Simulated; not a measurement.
# In₂S₃, In₂Se₃ and In₂Te₃: how the bands change down the column

In₂S₃, In₂Se₃ and In₂Te₃ in single layers of one structure, each calculated with the PBE functional. They differ in one element alone, S, Se and Te, which stand in one column of the periodic table. Each panel has its zero at its own valence-band top.

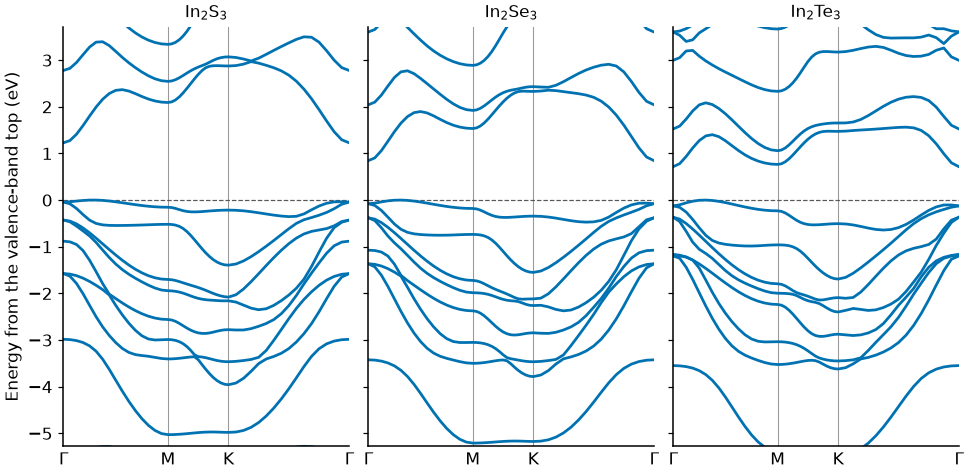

```
compound  a (Å)  gap on the path (eV)      kind                                     valence top  conduction bottom
   In₂S₃   3.88                  1.23  indirect  between Γ and M (about 31 % of the way from Γ)                  Γ
  In₂Se₃   4.04                  0.84  indirect  between Γ and M (about 31 % of the way from Γ)                  Γ
  In₂Te₃   4.33                  0.72  indirect  between Γ and M (about 31 % of the way from Γ)                  Γ
```

From In₂S₃ to In₂Te₃ the gap falls at each step, from 1.23 to 0.72 eV. All three gaps are indirect on this path. Spin–orbit coupling is left out, which matters most for the heaviest of them.

Wall times of the underlying runs (SCF, bands and DOS, PBE-D3(BJ), 5 atoms, k-mesh 12×12×1, cutoff 420 eV), on shared hosts:

| formula | hardware | wall time |
| --- | --- | --- |
| In2S3 | 2 threads of Arm Neoverse V2 | 18 s |
| In2Se3 | 2 threads of Arm Neoverse V1 | 45 s |
| In2Te3 | 4 threads of Intel Xeon Platinum 8488C (Sapphire Rapids) | 14 s |
